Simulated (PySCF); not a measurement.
**C2H9BNOSi−: NMR shifts and electronic excitations in gas and solvents**

Aim: compute the NMR shifts and electronic excitations of C2H9BNOSi− (`C=C[B@H-](N)O[SiH3]`), and see what a dielectric continuum does where one was used.

Computed with PySCF 2.14.0, with density-fitted response routines of our own, on a single molecule, in the gas phase or a continuum. Atoms are numbered from 0 throughout.

## (1) The molecule as given

15 atoms, charge -1, multiplicity 1; geometry from: GFN2-xTB.

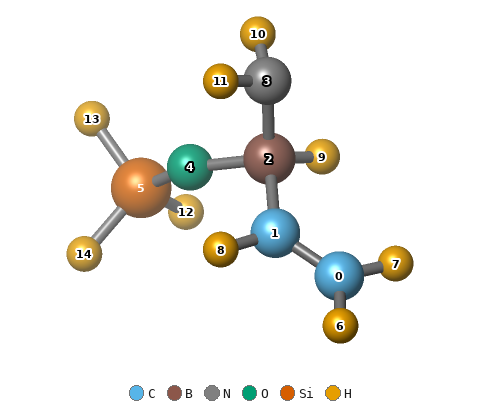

The starting geometry (carbon blue, boron brown, nitrogen grey, oxygen teal, silicon orange, hydrogen amber), atoms numbered.

## (2) Optimising the geometry at PBE0-D3(BJ)/def2-SVP

The job: settings as JSON, then the geometry in Å.

```
{"job": {"xc": "PBE0", "basis": "def2-SVP", "d3": "d3bj", "grid": 1, "kind": "geom"}, "charge": -1, "multiplicity": 1}
C      2.526898    -0.800954    -0.265333
C      1.425842    -0.231933     0.195727
B      0.257337     0.467814    -0.676166
N      0.386933     1.990975    -0.575390
O     -1.070672     0.055488    -0.036277
Si    -2.379111    -0.777998    -0.028867
H      3.290807    -1.254160     0.365506
H      2.732031    -0.839637    -1.325759
H      1.288877    -0.233895     1.278279
H      0.241001     0.123314    -1.835181
H     -0.398021     2.435411    -1.040003
H      0.340677     2.281199     0.396235
H     -2.617552    -1.681177    -1.181442
H     -3.569859     0.115171     0.022299
H     -2.459603    -1.641627     1.178803
```

Launch:

```sh
> OMP_NUM_THREADS=1 python probes_run.py task.json out
```

This one command runs all jobs of the session in turn.

The log of the run:

```text
step   0  E = -525.37390750  max force = 0.034638
step   1  E = -525.37928653  max force = 0.005847
step   2  E = -525.37962809  max force = 0.003520
step   3  E = -525.38014959  max force = 0.005346
step   4  E = -525.38081503  max force = 0.008963
step   5  E = -525.38132046  max force = 0.006676
step   6  E = -525.38166623  max force = 0.002131
step   7  E = -525.38175865  max force = 0.001881
step   8  E = -525.38195246  max force = 0.003922
step   9  E = -525.38214232  max force = 0.012361
step  10  E = -525.38247706  max force = 0.007020
step  11  E = -525.38279250  max force = 0.002453
step  12  E = -525.38291541  max force = 0.001192
step  13  E = -525.38295699  max force = 0.000789
step  14  E = -525.38297423  max force = 0.000528
step  15  E = -525.38300590  max force = 0.000499
step  16  E = -525.38301587  max force = 0.000507
step  17  E = -525.38303286  max force = 0.000222
step  18  E = -525.38303849  max force = 0.000222
optimisation converged
```

It took 5.8 min on 1 thread, shared host.

Step by step:

```
step  energy from step 0 (eV)  largest force component (eV/Å)
   0                   0.0000                          1.7812
   1                  -0.1464                          0.3007
   2                  -0.1557                          0.1810
   3                  -0.1699                          0.2749
   4                  -0.1880                          0.4609
   5                  -0.2017                          0.3433
   6                  -0.2111                          0.1096
   7                  -0.2136                          0.0967
   8                  -0.2189                          0.2017
   9                  -0.2241                          0.6356
  10                  -0.2332                          0.3610
  11                  -0.2418                          0.1261
  12                  -0.2451                          0.0613
  13                  -0.2462                          0.0406
  14                  -0.2467                          0.0272
  15                  -0.2476                          0.0257
  16                  -0.2479                          0.0261
  17                  -0.2483                          0.0114
  18                  -0.2485                          0.0114
```

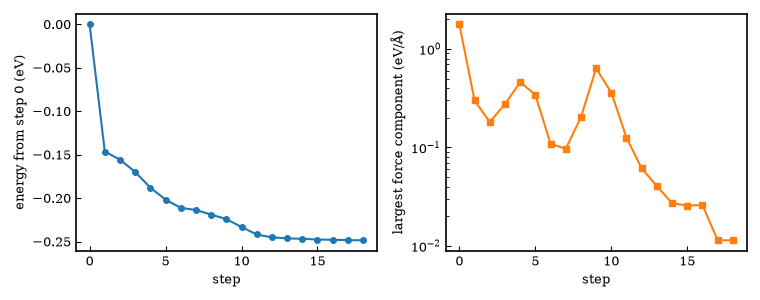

Energy and force, step by step.

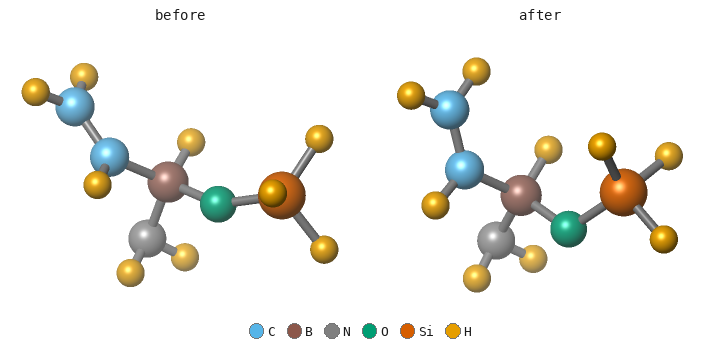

Before and after, at one scale.

Close pairs (by a distance rule), those that changed most:

```csv
bond,before (Å),after (Å),change (Å)
O4–Si5,1.551,1.620,+0.068
B2–H9,1.209,1.257,+0.048
Si5–H12,1.484,1.511,+0.027
Si5–H14,1.487,1.510,+0.023
Si5–H13,1.489,1.512,+0.022
C0–H7,1.081,1.099,+0.018
C0–C1,1.322,1.339,+0.017
C1–H8,1.091,1.107,+0.016
```

The next job starts from the end point, and lists it.

```
                         at the end point                value
  point group (found at 0.08 Å tolerance)                   C1
rotational constants (GHz, main isotopes)  3.438, 1.882, 1.318
```

## (3) Shielding tensors: PBE0/pcSseg-1 in benzene

The job: settings as JSON, then the geometry in Å.

```
{"job": {"kind": "nmr", "xc": "PBE0", "basis": "pcSseg-1", "solvent": "benzene", "pop": true}, "charge": -1, "multiplicity": 1}
C      1.987286    -1.183547    -0.146872
C      1.288439    -0.089565     0.181995
B      0.163616     0.661600    -0.712389
N      0.499164     2.135876    -0.867409
O     -1.187846     0.495408     0.018068
Si    -2.129144    -0.811201    -0.154260
H      2.727226    -1.656585     0.516073
H      1.842625    -1.662979    -1.124731
H      1.489787     0.322647     1.189801
H      0.077272     0.108240    -1.837614
H     -0.268692     2.595427    -1.358876
H      0.499401     2.567527     0.059705
H     -2.575946    -1.093575    -1.569308
H     -3.407038    -0.622958     0.631298
H     -1.555563    -2.113470     0.349886
```

Level: GIAO PBE0/pcSseg-1 NMR shielding, non-relativistic, IEF-PCM benzene.

The log of the run:

```text
coarse grid: 12616 points
cycle   1  E = -525.4255560085  dE =  2.584e-01  |g| = 9.140e-01  |ddm| = 3.293e+00
cycle   2  E = -525.0072082043  dE =  4.183e-01  |g| = 1.685e+00  |ddm| = 3.386e+00
cycle   3  E = -525.6051100486  dE = -5.979e-01  |g| = 2.060e-01  |ddm| = 2.559e+00
cycle   4  E = -525.6130115538  dE = -7.902e-03  |g| = 7.887e-02  |ddm| = 2.257e-01
cycle   5  E = -525.6142387102  dE = -1.227e-03  |g| = 1.841e-02  |ddm| = 7.116e-02
cycle   6  E = -525.6143118735  dE = -7.316e-05  |g| = 5.072e-03  |ddm| = 1.943e-02
cycle   7  E = -525.6143177916  dE = -5.918e-06  |g| = 1.237e-03  |ddm| = 4.941e-03
final grid: 116104 points
cycle   8  E = -525.6543809080  dE = -2.605e-05  |g| = 1.040e-02  |ddm| = 2.408e-02
cycle   9  E = -525.6543523113  dE =  2.860e-05  |g| = 1.618e-02  |ddm| = 2.051e-02
cycle  10  E = -525.6544019822  dE = -4.967e-05  |g| = 1.714e-03  |ddm| = 1.338e-02
cycle  11  E = -525.6544026278  dE = -6.456e-07  |g| = 2.129e-04  |ddm| = 1.899e-03
cycle  12  E = -525.6544026349  dE = -7.038e-09  |g| = 1.042e-04  |ddm| = 2.547e-04
cycle  13  E = -525.6544026371  dE = -2.266e-09  |g| = 2.474e-05  |ddm| = 9.175e-05
cycle  14  E = -525.6544026373  dE = -1.342e-10  |g| = 8.930e-06  |ddm| = 3.104e-05
converged SCF energy = -525.6544026373

GIAO shielding tensors (ppm)
atom      isotropic    diamagn.    paramagn.     s11        s22        s33       span
  0 C       65.800     255.239    -189.439    -47.135     92.308    152.228    199.363
  1 C       12.330     259.224    -246.894   -127.134      6.892    157.232    284.366
  2 B      102.708     184.033     -81.326     90.766    104.321    113.035     22.269
  3 N      224.269     313.724     -89.455    210.025    219.933    242.850     32.825
  4 O      278.700     397.658    -118.957    218.057    305.282    312.762     94.705
  5 Si     413.106     878.709    -465.603    355.019    366.280    518.020    163.001
  6 H       26.154      30.338      -4.183     23.132     25.218     30.112      6.981
  7 H       26.243      32.473      -6.231     23.476     25.443     29.809      6.333
  8 H       24.987      33.253      -8.267     19.605     27.135     28.220      8.615
  9 H       28.487      31.897      -3.410     26.285     28.690     30.488      4.203
 10 H       31.902      30.905       0.997     26.158     29.035     40.512     14.353
 11 H       32.192      31.800       0.392     27.004     29.462     40.111     13.107
 12 H       26.604      29.241      -2.637     23.884     24.536     31.393      7.509
 13 H       26.726      28.892      -2.166     23.551     24.730     31.898      8.347
 14 H       26.651      29.800      -3.149     23.355     25.365     31.234      7.879
```

Wall time 54 s (1 thread, shared host).

Shifts follow as δ = σ(reference) − σ, with reference shieldings (ppm) from runs at the same level and on the same kind of geometry: ¹H TMS 31.25, ¹³C TMS 184.9, ²⁹Si TMS 351.9, ¹⁵N NH3 267.0, ¹⁷O H2O 338.8, ¹¹B BF3·OEt2 101.0. The references are single molecules in the same continuum, so shifts against H2O, NH3, PH3, H3PO4 or CFCl3 are not on the usual liquid scales and can be off by tens of ppm. Atoms listed in one row are averaged.

| atoms | environment | σ (ppm) | δ (ppm) |
| --- | --- | --- | --- |
| C1 | alkene CH | 12.3 | 172.5 |
| C0 | terminal =CH2 carbon | 65.8 | 119.1 |
| H8 | hydrogen on an alkene CH | 24.99 | 6.27 |
| H6 | hydrogen on a terminal =CH2 carbon | 26.15 | 5.10 |
| H7 | hydrogen on a terminal =CH2 carbon | 26.24 | 5.01 |
| H12, H13, H14 | hydrogen on a silicon bonded to O | 26.66 | 4.59 |
| H9 | hydrogen on a boron bonded to C, N, O | 28.49 | 2.77 |
| H10, H11 | hydrogen on a nitrogen bonded to B | 32.05 | -0.79 |
| B2 | boron bonded to C, N, O, H | 102.7 | -1.7 |
| N3 | nitrogen bonded to B, 2 H | 224.3 | 42.8 |
| O4 | oxygen bonded to B, Si | 278.7 | 60.1 |
| Si5 | silicon bonded to O, 3 H | 413.1 | -61.2 |

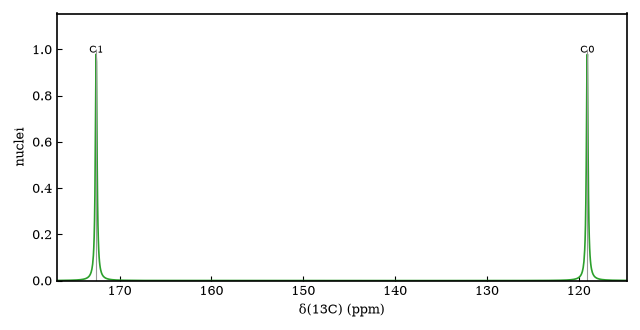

¹³C lines at the computed shifts, without couplings. Lines are broadened to a width of 0.21 ppm (Lorentzian).

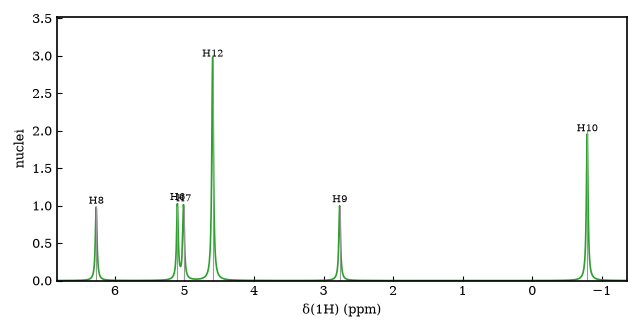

¹H lines at the computed shifts, without couplings. Lines are broadened to a width of 0.03 ppm (Lorentzian).

The run also stored atomic charges by several schemes (e):

```csv
atoms,Mulliken,IAO,Hirshfeld,ESP fit
C0,-0.27,-0.36,-0.16,-0.54
C1,-0.36,-0.23,-0.13,-0.19
B2,0.48,0.10,0.02,0.74
N3,-0.56,-0.68,-0.36,-1.21
O4,-0.70,-0.76,-0.33,-0.70
Si5,0.70,0.84,0.30,0.65
```

IAO charges:

C0 -0.36; C1 -0.23; B2 0.10; N3 -0.68; O4 -0.76; Si5 0.84; H6 0.11; H7 0.12; H8 0.10; H9 -0.11; H10 0.21; H11 0.21; H12 -0.19; H13 -0.18; H14 -0.19

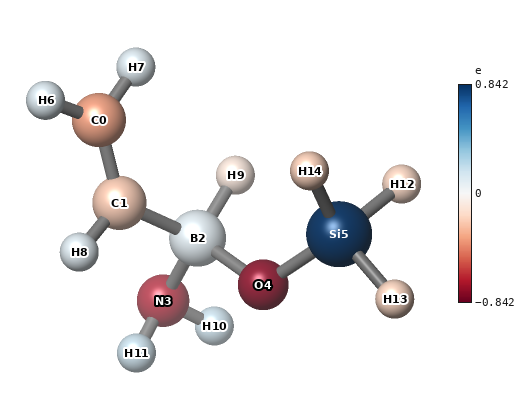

IAO charges, as colours on the atoms.

Mayer bond orders: C0–C1 2.02, C1–B2 0.82, B2–N3 1.04, B2–O4 0.72, O4–Si5 1.17.

## (4) Nuclear shieldings: PBE0/pcSseg-1 in methanol

Settings changed since step 3:

```diff
@@ -1,2 +1,2 @@
-{"job": {"kind": "nmr", "xc": "PBE0", "basis": "pcSseg-1", "solvent": "benzene", "pop": true}, "charge": -1, "multiplicity": 1}
+{"job": {"kind": "nmr", "xc": "PBE0", "basis": "pcSseg-1", "solvent": "methanol", "pop": false}, "charge": -1, "multiplicity": 1}
 C      1.987286    -1.183547    -0.146872
```

Method: GIAO PBE0/pcSseg-1 NMR shielding, non-relativistic, IEF-PCM methanol.

The log of the run:

```text
coarse grid: 12616 points
cycle   1  E = -525.4730580656  dE =  2.111e-01  |g| = 8.995e-01  |ddm| = 3.292e+00
cycle   2  E = -525.1349104957  dE =  3.381e-01  |g| = 1.573e+00  |ddm| = 3.104e+00
cycle   3  E = -525.6447233911  dE = -5.098e-01  |g| = 1.878e-01  |ddm| = 2.273e+00
cycle   4  E = -525.6513015021  dE = -6.578e-03  |g| = 6.699e-02  |ddm| = 1.948e-01
cycle   5  E = -525.6521834035  dE = -8.819e-04  |g| = 1.677e-02  |ddm| = 6.268e-02
cycle   6  E = -525.6522442276  dE = -6.082e-05  |g| = 4.371e-03  |ddm| = 1.672e-02
cycle   7  E = -525.6522486692  dE = -4.442e-06  |g| = 1.062e-03  |ddm| = 4.486e-03
final grid: 116104 points
cycle   8  E = -525.6922590232  dE = -2.662e-05  |g| = 1.028e-02  |ddm| = 2.383e-02
cycle   9  E = -525.6922329158  dE =  2.611e-05  |g| = 1.575e-02  |ddm| = 2.004e-02
cycle  10  E = -525.6922795805  dE = -4.666e-05  |g| = 1.604e-03  |ddm| = 1.289e-02
cycle  11  E = -525.6922801366  dE = -5.562e-07  |g| = 1.943e-04  |ddm| = 1.686e-03
cycle  12  E = -525.6922801424  dE = -5.746e-09  |g| = 9.984e-05  |ddm| = 2.598e-04
cycle  13  E = -525.6922801445  dE = -2.093e-09  |g| = 2.109e-05  |ddm| = 9.318e-05
cycle  14  E = -525.6922801446  dE = -9.754e-11  |g| = 5.771e-06  |ddm| = 3.016e-05
converged SCF energy = -525.6922801446

GIAO shielding tensors (ppm)
atom      isotropic    diamagn.    paramagn.     s11        s22        s33       span
  0 C       62.531     255.610    -193.079    -51.909     85.877    153.625    205.534
  1 C       14.260     260.083    -245.823   -123.734      7.550    158.964    282.699
  2 B      102.618     183.609     -80.991     90.902    104.156    112.797     21.895
  3 N      226.582     315.206     -88.624    212.384    222.105    245.258     32.875
  4 O      279.976     398.424    -118.449    223.055    304.682    312.190     89.135
  5 Si     410.041     878.693    -468.652    352.353    364.409    513.360    161.007
  6 H       25.858      30.040      -4.181     22.882     24.906     29.788      6.906
  7 H       26.099      32.333      -6.235     23.170     25.429     29.697      6.527
  8 H       24.927      33.253      -8.326     19.812     26.889     28.080      8.268
  9 H       28.694      32.225      -3.531     26.482     28.929     30.671      4.190
 10 H       31.611      30.794       0.817     25.768     28.537     40.529     14.761
 11 H       31.852      31.783       0.068     26.557     28.897     40.100     13.543
 12 H       26.589      29.120      -2.531     23.830     24.531     31.407      7.577
 13 H       26.612      28.653      -2.041     23.394     24.610     31.831      8.438
 14 H       26.677      29.747      -3.069     23.364     25.394     31.274      7.910
```

Run time: 44 s. Hardware: 1 thread, shared host.

In short: δ C1 171.2, C0 122.9, B2 -1.3, N3 41.9, H8 6.31, H6 5.38 ppm.

[end of part 1 of 2]
